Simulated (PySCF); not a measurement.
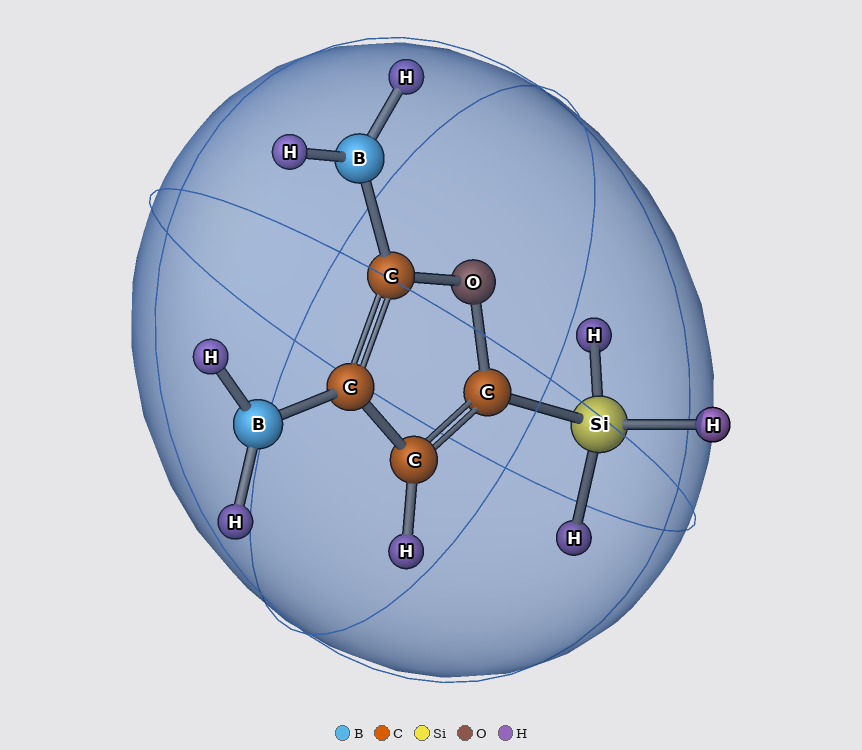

The ellipsoid shows the static dipole polarisability: its half-axes are proportional to the principal values. The computed structure is the end point of a GFN2-xTB optimisation. No frequency run is at hand to confirm it as a minimum. Computed with B3LYP/def2-SVPD (PySCF 2.14.0).

Question: Give the principal values, the mean and the anisotropy.

Answer: Principal values 70.1, 116.3, 149.4 bohr³; mean 111.9 bohr³ (16.59 Å³); anisotropy 69.0 bohr³, so the longest axis is 2.13 times the shortest.

The geometry is semi-empirical. Around B, Si such bond lengths and angles can be off by a tenth of an ångström or more and by several degrees, and values that hang on the shape move with them.

Timing: the TDDFT B3LYP/def2-SVPD run behind this (16 atoms in its input) took 77 s of wall time on one thread of Arm Neoverse N1, with a peak memory of 0.93 GiB. The host was shared with other jobs.
